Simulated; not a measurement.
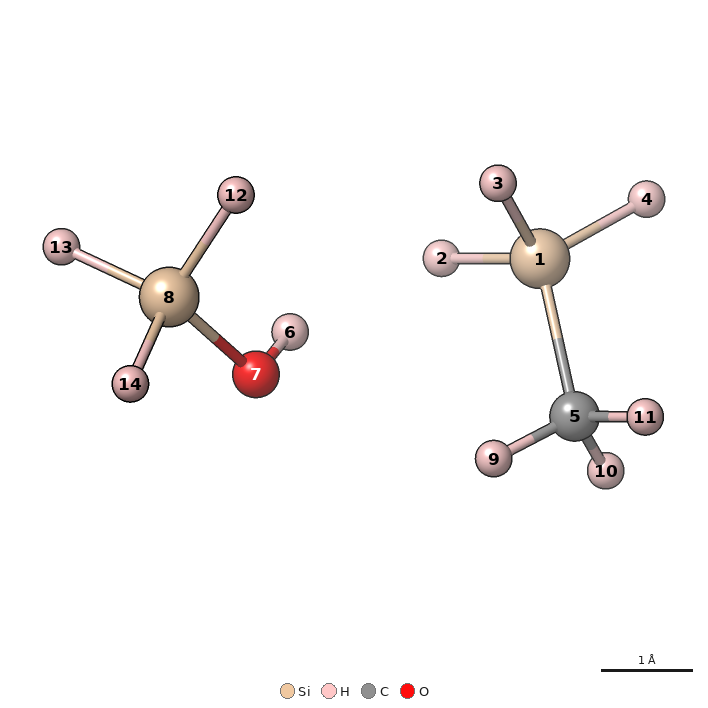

Orthographic view. Atoms fade into the background with distance from the viewer. The geometry was computed by an optimisation with PBE0-D4/def2-TZVP.

List the bonded neighbours of every atom.

Si1: H2, H3, H4, C5
C5: Si1, H9, H10, H11
O7: H6, Si8
Si8: O7, H12, H13, H14
(terminal hydrogens appear only as neighbours)

The PBE0-D4/def2-TZVP run behind this (14 atoms in its input) took 1.7 min (wall time) on 8 threads of Arm Neoverse V1. The host was shared with other jobs. The program was a development build.
